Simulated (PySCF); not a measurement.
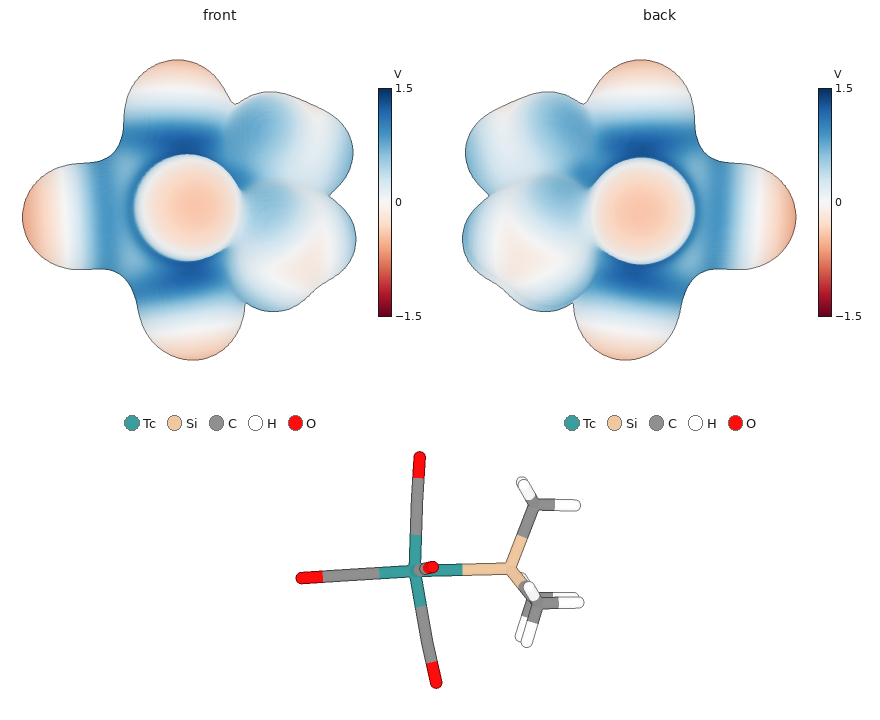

The picture shows: C8H9O5SiTc (Tc(SiMe3)(CO)5). The electrostatic potential painted on the density surface at 0.002 e/bohr³, seen from the front and from behind; red is negative and blue positive. The bare structure is drawn below in the same view.

Geometry: PBE0-D3(BJ)/def2-SVP; core potentials replace the inner electrons of Tc.

The calculation used B3LYP/def2-SVPD, SCF density, gas phase, scalar-relativistic core potentials on the heavy atoms in PySCF 2.14.0.

```xyz
24

Tc   -0.0238   -0.0015   -1.7045
Si   -0.0126    0.0021    0.9049
C     0.7853    1.5733    1.5957
C    -1.7527   -0.1176    1.6368
C     0.9859   -1.4520    1.5930
H     0.8208    1.5154    2.6963
H     0.2210    2.4790    1.3261
H     1.8184    1.6979    1.2341
H    -2.3778    0.7419    1.3497
H    -2.2696   -1.0347    1.3143
H    -1.6888   -0.1358    2.7375
H     0.5578   -2.4249    1.3066
H     2.0320   -1.4283    1.2490
H     0.9960   -1.4025    2.6946
C     0.0400   -0.0187   -3.6684
O     0.0808   -0.0279   -4.8104
C     1.9325    0.0046   -1.4213
O     3.0536    0.0129   -1.2043
C    -1.9975    0.0033   -1.5785
O    -3.1338    0.0084   -1.4723
C    -0.0485    1.9688   -1.5470
O    -0.0709    3.1035   -1.4254
C    -0.0428   -1.9685   -1.4998
O    -0.0631   -3.0992   -1.3467
```

Question: Describe the electrostatic potential map.

Answer: The most negative region (about −0.5 V, or −12 kcal/mol for a unit charge) lies over O16, the most positive (about +1.3 V, or +30 kcal/mol for a unit charge) over C17, C19, C21 and C23.

Timing: the TDDFT B3LYP/def2-SVPD run behind this (24 atoms in its input) took 2.4 min (wall time) on 2 threads of Intel Xeon 6975P-C, with a peak memory of 3.3 GiB. The host was shared, so the time is rough.
